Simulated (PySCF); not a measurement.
# C₅H₇Cl₃Si: what the fields show

| atom | x (Å) | y (Å) | z (Å) |
| --- | --- | --- | --- |
| C | 3.2496 | 0.6234 | -0.8684 |
| C | 1.9582 | 0.1685 | -0.4213 |
| C | 0.8720 | -0.2179 | -0.0636 |
| Si | -0.7763 | -0.7463 | 0.5489 |
| C | -1.9233 | -1.0980 | -0.9377 |
| Cl | -3.5100 | -1.6289 | -0.3113 |
| C | -1.5378 | 0.7618 | 1.4821 |
| Cl | -1.5555 | 2.1794 | 0.4107 |
| Cl | -0.5568 | 1.1198 | 2.9180 |
| H | 3.9797 | 0.5088 | -0.0680 |
| H | 3.5707 | 0.0411 | -1.7312 |
| H | 3.1928 | 1.6743 | -1.1497 |
| H | -0.7593 | -1.8758 | 1.4764 |
| H | -1.5477 | -1.8988 | -1.5683 |
| H | -2.1041 | -0.2230 | -1.5570 |
| H | -2.5597 | 0.6205 | 1.8291 |

Geometry: GFN2-xTB.

The calculation used PySCF 2.14.0, PBE0/pcSseg-1, SCF density, gas phase, non-relativistic.

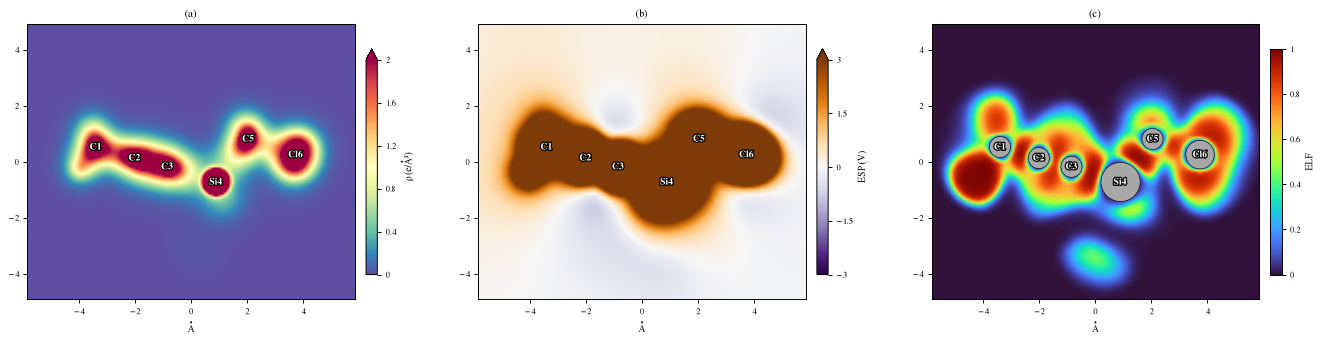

Figure 1. (a) electron density; (b) electrostatic potential; (c) ELF on the plane of atoms Si4, C5 and Cl6. Grey discs cover the atomic cores in the ELF map.

What do the fields say about this system?

Answer.
- The plane passes through C, Si and Cl nuclei.
- C–C (1.21 Å): ρ is about 2.7 e/Å³ halfway; the ELF peaks at about 0.85 between the atoms: a short, multiple covalent bond.
- C–Cl (1.79 Å): ρ at the midpoint is about 1.3 e/Å³; the ELF peaks at about 0.90 between the atoms: a shared electron pair.
- C–Si (1.84 Å): ρ at the midpoint is about 0.94 e/Å³; the ELF peaks at about 0.95 between the atoms (localised, covalent bonding).
- C–Si (1.91 Å): ρ at the midpoint is about 0.93 e/Å³; the ELF peaks at about 1 between the atoms: a shared electron pair.
- The ELF also peaks beside Cl6, away from the bonds: lone-pair regions.
- In this plane, outside the dense part of the molecule, the potential is most negative (−0.8 V) near C3.

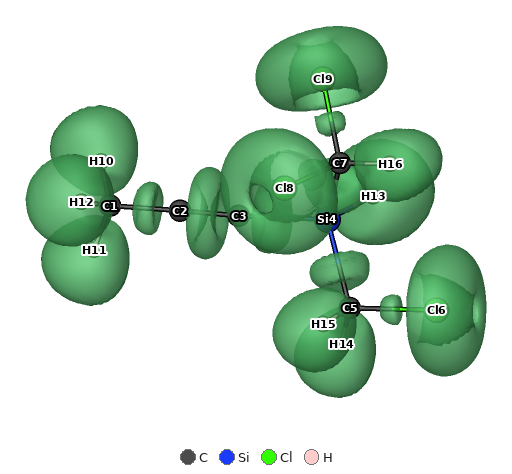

Figure 2. Isosurface of the ELF at 0.8 (green), seen at a tilt. Core shells and regions of very low density are left out.

Identify the bonds, lone pairs and shells in this picture.

Answer. The ELF exceeds this value in two regions between bonded C–C atoms (shared pairs), three regions between bonded C–Cl atoms (shared pairs), three regions between bonded C–Si atoms (shared pairs), seven regions around hydrogen nuclei and three rings or bowls of non-bonding electrons around Cl. Along the contacts the grid gives the following. C–Cl (1.78 Å): the ELF peaks at about 0.90 between the atoms (a covalent bond).

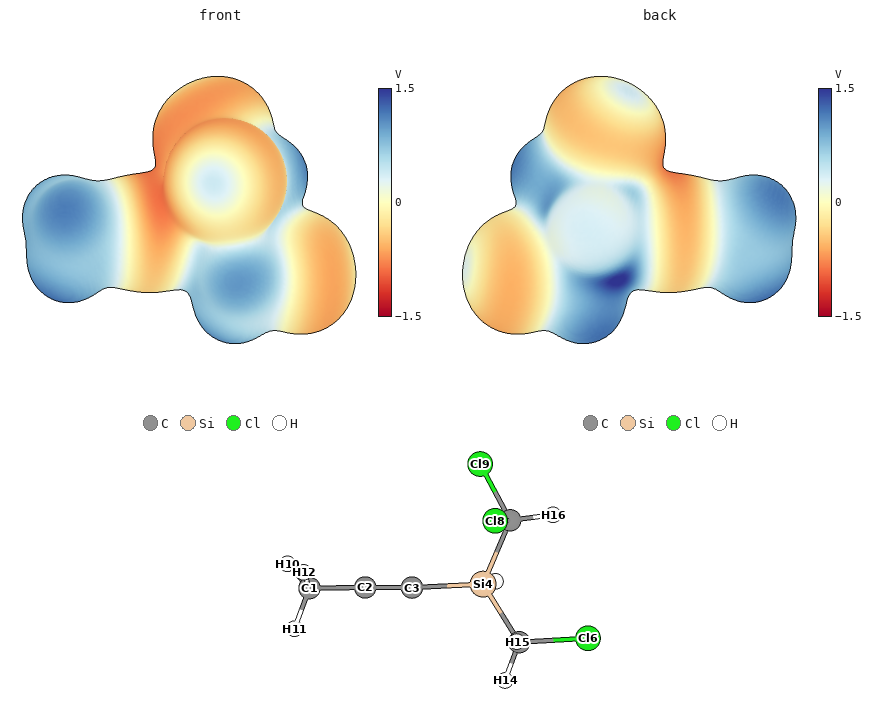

Figure 3. The molecular electrostatic potential painted on the density surface at 0.002 e/bohr³, seen from the front and from behind; red is negative and blue positive. The bare structure is drawn below in the same view.

Where is the surface potential most negative and most positive?

Answer. The most negative region (about −0.8 V) lies over C2, C3, Cl8 and Cl9, the most positive (about +1.4 V) over Si4. Cl6 shows a σ-hole: about +0.3 V at the tip opposite its bond, against about −0.3 V on its flanks. Cl8 shows a σ-hole: about +0.4 V at the tip opposite its bond, against about −0.4 V on its flanks. Cl9 shows a σ-hole: about +0.4 V at the tip opposite its bond, against about −0.6 V on its flanks.

The PBE0/pcSseg-1 NMR shielding run behind this (16 atoms in its input) took 71 s on one thread of Arm Neoverse V1, with a peak memory of 0.97 GiB. The host was shared, so the time is rough.
